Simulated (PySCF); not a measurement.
**NMR shielding calculation, with input and output: C$_{7}$H$_{11}$FO$_{4}$**

System: C$_{7}$H$_{11}$FO$_{4}$ (CHF(COOEt)2), SMILES CCOC(=O)C(F)C(=O)OCC.
Method: GIAO PBE0/6-31G* NMR shielding, non-relativistic, gas phase (PySCF 2.14.0).

The geometry comes from this level: GFN2-xTB. Figures and captions count atoms from 1; the log counts them from 0 in places.

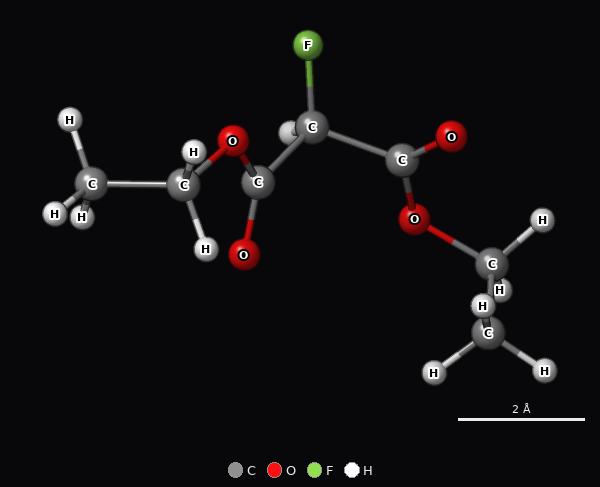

*The structure (ball-and-stick view, seen at a tilt).*

Bond lengths as drawn: C–C 1.52 to 1.54 Å, C–F 1.36 Å, C–H 1.09 to 1.10 Å and C–O 1.20 to 1.44 Å.

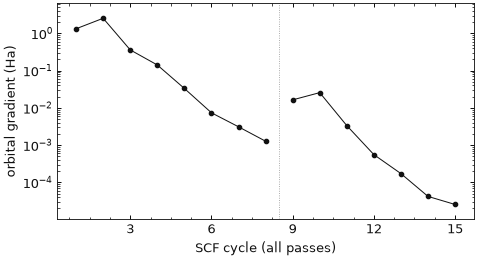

*Convergence of the self-consistent field: orbital gradient against the SCF cycle. The dotted line marks the change from a coarse to the final integration grid.*

The first 8 cycles use a coarse grid, the final grid takes over at cycle 9, and the field converges after 15 cycles in all.

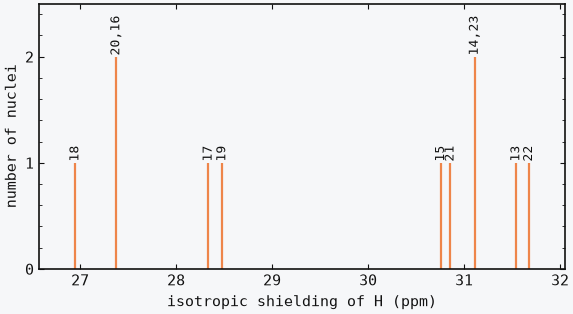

*Isotropic shieldings of the hydrogen nuclei in this fixed geometry, labelled by atom number; shielding grows to the right, so chemical shift grows to the left.*

The least shielded is H18 (26.9 ppm), the most shielded H22 (31.7 ppm).

These pictures come from the run below.

### Input file
```
{"job": {"xc": "PBE0", "basis": "6-31G*", "kind": "nmr", "pop": false}, "charge": 0, "multiplicity": 1}
C      3.944008     0.245301    -0.303644
C      2.707470     1.124489    -0.197779
O      1.775394     0.594941     0.752024
C      0.934133    -0.323772     0.330253
O      0.851451    -0.757933    -0.787116
C     -0.014766    -0.767736     1.454210
F      0.402077    -0.308042     2.668303
C     -1.397796    -0.193699     1.100567
O     -1.788438     0.885661     1.437052
O     -2.049239    -1.067412     0.350153
C     -3.305020    -0.648528    -0.204320
C     -3.094089     0.182832    -1.459968
H      4.659404     0.706233    -0.978520
H      4.403617     0.124949     0.674091
H      3.674441    -0.733810    -0.692215
H      2.212078     1.206875    -1.170381
H      2.957511     2.116226     0.182879
H     -0.062363    -1.861578     1.489900
H     -3.831566    -1.577845    -0.427639
H     -3.852932    -0.076853     0.551357
H     -2.610162     1.123512    -1.209200
H     -4.053479     0.392536    -1.923641
H     -2.466486    -0.359364    -2.162723
```

The first line tells a small driver script what to run in PySCF; the rest is the geometry in Å.

Command:
```bash
OMP_NUM_THREADS=1 python <driver script> task.json out
```

### What the program printed
```
coarse grid: 19856 points
cycle   1  E = -673.1198369695  dE =  2.044e+00  |g| = 1.330e+00  |ddm| = 4.568e+00
cycle   2  E = -672.2493544872  dE =  8.705e-01  |g| = 2.542e+00  |ddm| = 2.748e+00
cycle   3  E = -673.4341095495  dE = -1.185e+00  |g| = 3.606e-01  |ddm| = 2.031e+00
cycle   4  E = -673.4565608302  dE = -2.245e-02  |g| = 1.420e-01  |ddm| = 3.615e-01
cycle   5  E = -673.4600332893  dE = -3.472e-03  |g| = 3.328e-02  |ddm| = 1.086e-01
cycle   6  E = -673.4602761545  dE = -2.429e-04  |g| = 7.394e-03  |ddm| = 3.111e-02
cycle   7  E = -673.4602863450  dE = -1.019e-05  |g| = 3.113e-03  |ddm| = 6.997e-03
cycle   8  E = -673.4602879039  dE = -1.559e-06  |g| = 1.277e-03  |ddm| = 2.897e-03
final grid: 193984 points
cycle   9  E = -673.3703016029  dE = -2.272e-05  |g| = 1.643e-02  |ddm| = 3.005e-02
cycle  10  E = -673.3702296487  dE =  7.195e-05  |g| = 2.570e-02  |ddm| = 2.913e-02
cycle  11  E = -673.3703542571  dE = -1.246e-04  |g| = 3.345e-03  |ddm| = 1.800e-02
cycle  12  E = -673.3703564683  dE = -2.211e-06  |g| = 5.577e-04  |ddm| = 2.566e-03
cycle  13  E = -673.3703565238  dE = -5.549e-08  |g| = 1.724e-04  |ddm| = 5.256e-04
cycle  14  E = -673.3703565298  dE = -6.027e-09  |g| = 4.212e-05  |ddm| = 1.672e-04
cycle  15  E = -673.3703565301  dE = -2.694e-10  |g| = 2.561e-05  |ddm| = 5.292e-05
converged SCF energy = -673.3703565301

GIAO shielding tensors (ppm)
atom      isotropic    diamagn.    paramagn.     s11        s22        s33       span
  0 C      180.660     247.602     -66.942    162.852    183.400    195.728     32.876
  1 C      136.072     242.192    -106.120     97.096    133.903    177.217     80.121
  2 O      144.898     396.716    -251.818    -16.599    188.314    262.978    279.577
  3 C       37.906     252.912    -215.006    -47.538     71.720     89.535    137.073
  4 O      -35.312     403.624    -438.936   -286.136   -159.922    340.121    626.257
  5 C      108.441     249.241    -140.800     91.222     94.599    139.502     48.280
  6 F      405.609     467.887     -62.277    385.602    413.736    417.490     31.887
  7 C       39.190     252.372    -213.182    -49.537     77.671     89.435    138.971
  8 O      -42.215     399.274    -441.490   -297.289   -175.040    345.683    642.972
  9 O      145.181     400.516    -255.335     -4.698    193.306    246.935    251.633
 10 C      136.190     236.955    -100.764     97.532    133.689    177.350     79.818
 11 C      181.591     250.170     -68.579    163.167    186.076    195.529     32.362
 12 H       31.542      27.898       3.644     27.733     28.551     38.343     10.610
 13 H       31.085      28.533       2.552     27.226     29.489     36.541      9.315
 14 H       30.758      28.794       1.964     26.001     31.193     35.080      9.079
 15 H       27.375      30.620      -3.246     23.128     28.265     30.730      7.602
 16 H       28.336      30.298      -1.961     23.096     28.800     33.112     10.016
 17 H       26.948      30.016      -3.068     23.666     27.591     29.586      5.919
 18 H       28.479      27.869       0.610     23.414     28.532     33.489     10.075
 19 H       27.374      27.077       0.296     23.325     27.286     31.511      8.186
 20 H       30.857      31.340      -0.484     26.808     31.004     34.759      7.951
 21 H       31.675      29.123       2.551     27.707     28.728     38.589     10.882
 22 H       31.134      30.976       0.158     27.429     29.864     36.110      8.682
```

### Summary

- outcome: converged
- total energy: −673.370357 hartree
- HOMO: −7.87 eV
- LUMO: −0.30 eV
- dipole moment: 1.73 D
- isotropic shielding, C: 37.9 to 181.6 ppm
- isotropic shielding, O: −42.2 to 145.2 ppm
- isotropic shielding, F: 405.6 ppm
- isotropic shielding, H: 26.9 to 31.7 ppm
- hardware: 1 CPU thread, shared host
- wall time: 62 s
- peak memory: 0.93 GiB

Hardware: one thread of Arm Neoverse N1. The machine was shared with other jobs.
